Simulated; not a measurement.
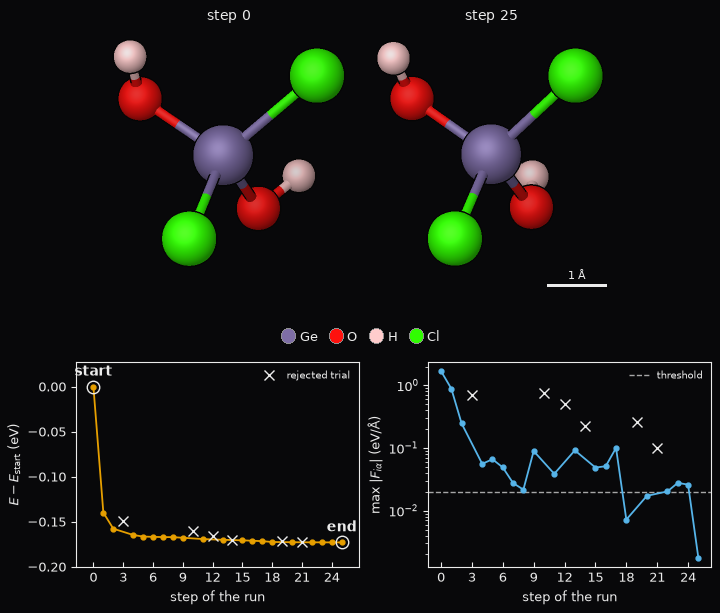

First and last geometry of a relaxation of GeH$_{2}$O$_{2}$Cl$_{2}$, with the history of the run. A ball-and-stick model, seen from a free direction.

The run prepares the start of a later molecular dynamics calculation, from a guessed geometry.

Method: RKS B3LYP-D4/def2-SVP. (no spin polarisation; force threshold 0.02 eV/Å; at most 40 steps)

Did the run converge, and what did it change?

It converged. The energy falls by 0.173 eV in 19 accepted moves (25 points after the start). The largest force component goes from 1.7 to 0.0018 eV/Å. The line search rejected the trial steps at points 3, 10, 12, 14, 19, 21 of the run, counted from 0. The forces were under the threshold at step 18 (counted from 0), but the run went on from there. The atom that moves furthest after the best rigid fit is an H atom (0.52 Å). By element the largest moves are H 0.52 Å, Cl 0.25 Å, O 0.24 Å, Ge 0.13 Å. Some distances before and after: Cl–Ge 2.218 → 2.142 Å, H–O 1.010 → 0.969 Å, Ge–O 1.770 → 1.754 Å. Bond angles that change, for instance: Ge–O–H 109.5° → 113.5°, O–Ge–Cl 109.5° → 112.8°, O–Ge–Cl 109.5° → 112.3°. Among other motions, groups turn about Ge–O by about 50°.

The B3LYP-D4/def2-SVP relaxation behind this (7 atoms in its input) took 42 s of wall time on 4 threads of Arm Neoverse V1, with a peak memory of 0.26 GiB. Command: `dft run input.yaml --threads 4 --pin off --max-ram 5120MiB --backend cpu --events-out ev --progress --plain --runs-dir out`. The host was shared with other jobs. The program was a development build.
